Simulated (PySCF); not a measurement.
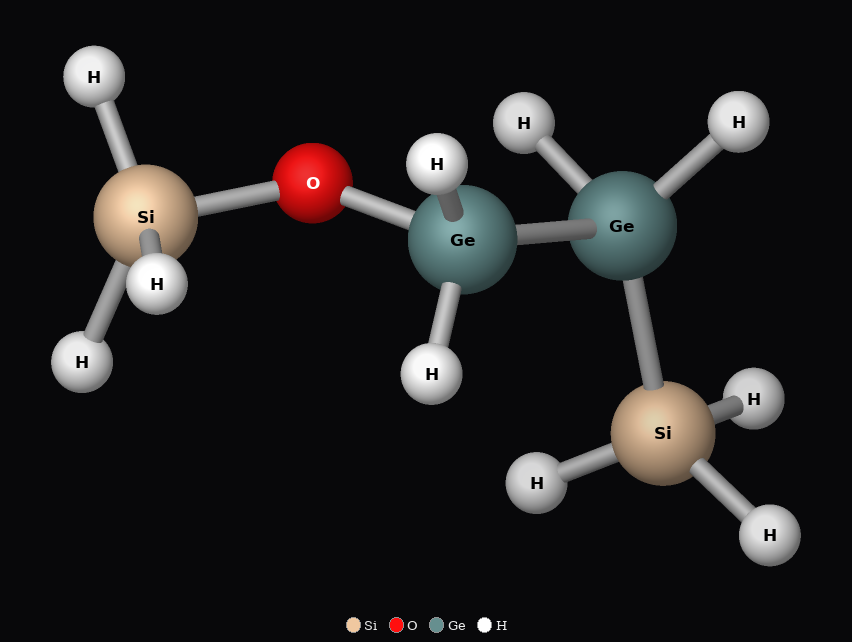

Geometry: a frame of a GFN2-xTB molecular-dynamics simulation, not a minimum. Method: PBE0/pcSseg-1, gas phase (PySCF 2.14.0).

What does the calculation give?

The species is Ge₂H₁₀OSi₂ (`[SiH3][O][GeH2][GeH2][SiH3]`).
- dipole moment: 1.41 D
- HOMO energy (Kohn–Sham orbital): −7.49 eV
- LUMO energy (Kohn–Sham orbital): −1.03 eV
- HOMO–LUMO gap: 6.46 eV

The PBE0/pcSseg-1 NMR shielding run behind this (15 atoms in its input) needed 79 s of wall time on one thread (processor not recorded).
